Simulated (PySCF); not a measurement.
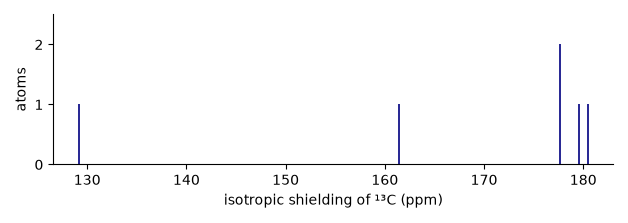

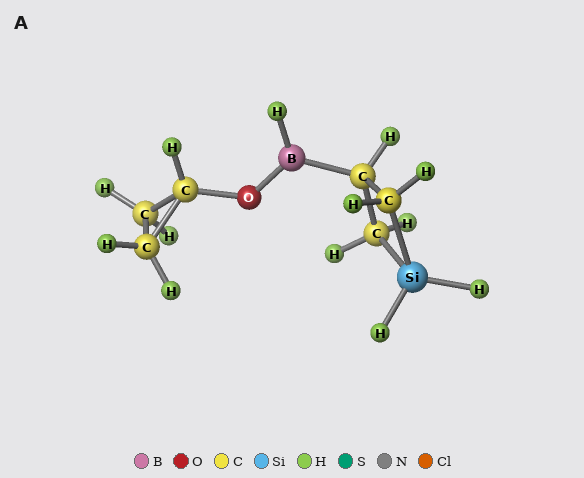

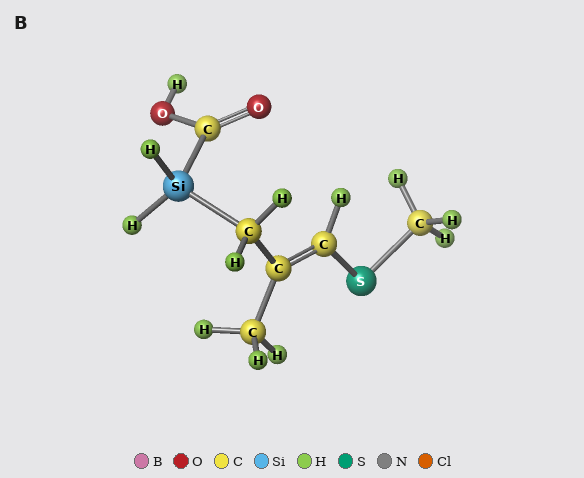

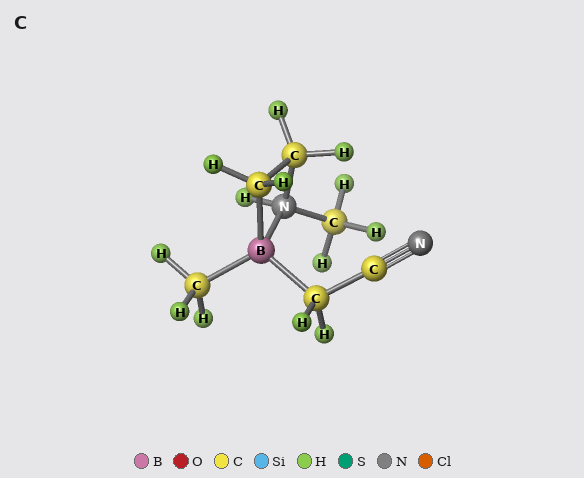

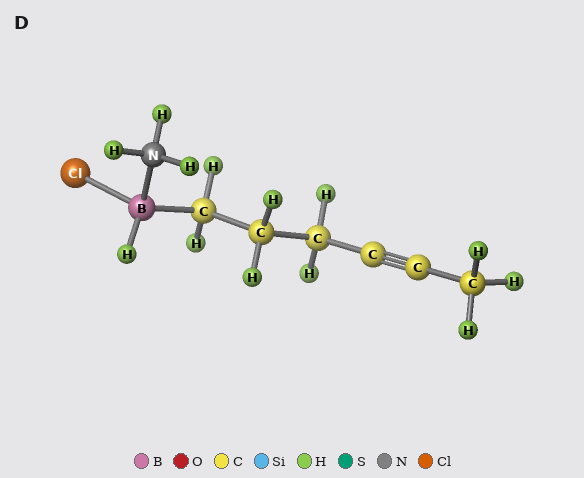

The sticks are computed shieldings of one of the molecules, for one fixed geometry (GFN2-xTB) with near-equal lines merged to their mean. Low shielding means a high chemical shift. Method: GIAO PBE0/pcSseg-1 NMR shielding, non-relativistic, gas phase (PySCF 2.14.0).

Question: Which molecule gives this pattern?

Answer: A, `B(OC1CC1)C1C[SiH2]C1`. Its 6 C atoms give lines at 129.1, 161.4, 177.6 (2 atoms), 179.6, 180.5 ppm.

The geometry is semi-empirical. Around B, Si such bond lengths and angles can be off by a tenth of an ångström or more and by several degrees, and values that hang on the shape move with them.

Cost: 4 timed runs behind this (PBE0/pcSseg-1 NMR shielding; inputs of 22 atoms) needed 37 s to 2.1 min of wall time each, on one thread of Arm Neoverse N1 or Intel Xeon 6975P-C. The hosts were shared with other jobs.
